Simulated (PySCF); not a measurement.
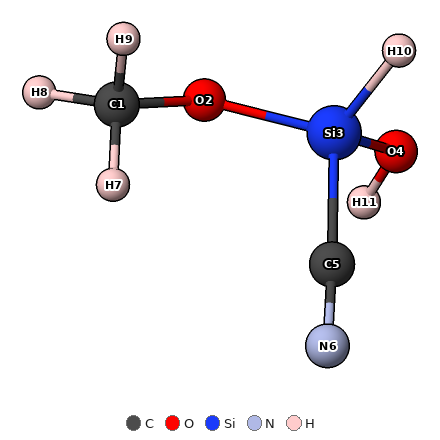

C₂H₅NO₂Si, SMILES CO[Si@H](O)C#N. Vertical core-electron binding energies by ΔSCF (PBE, pcX-2 on the ionised atom, pcseg-1 elsewhere, spin-free X2C; PySCF 2.14.0, at a PBE0-D3(BJ)/def2-SVP geometry (no frequency check)), gas phase, against the vacuum level. One atom of each kind was ionised; within a panel, areas follow the number of like atoms and 2j + 1 (2p levels are split by first-order spin-orbit coupling, an approximation), each panel is scaled alone, Gaussians of 1.0 eV full width. Only the regions named are shown. Lines closer than the width merge in the curve.

> Predict the Si 2p and O 1s photoelectron lines.

```tsv
level	atoms	binding energy (eV)
Si 2p1/2	Si3	108.7
Si 2p3/2	Si3	108.0
O 1s	O4	538.4
O 1s	O2	537.8
```

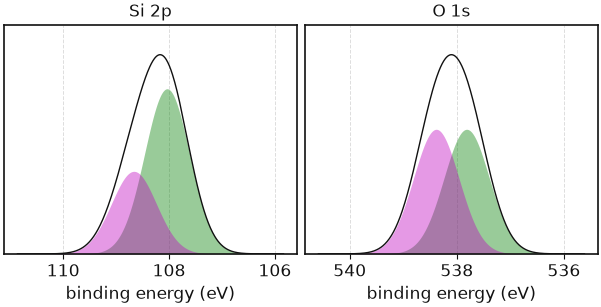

Caveats: one conformer of a flexible molecule.

The PySCF run behind this (11 atoms in its input) needed 28 s of wall time on one thread of Arm Neoverse V2, with a peak memory of 0.56 GiB. The host was shared with other jobs, which can slow a run.
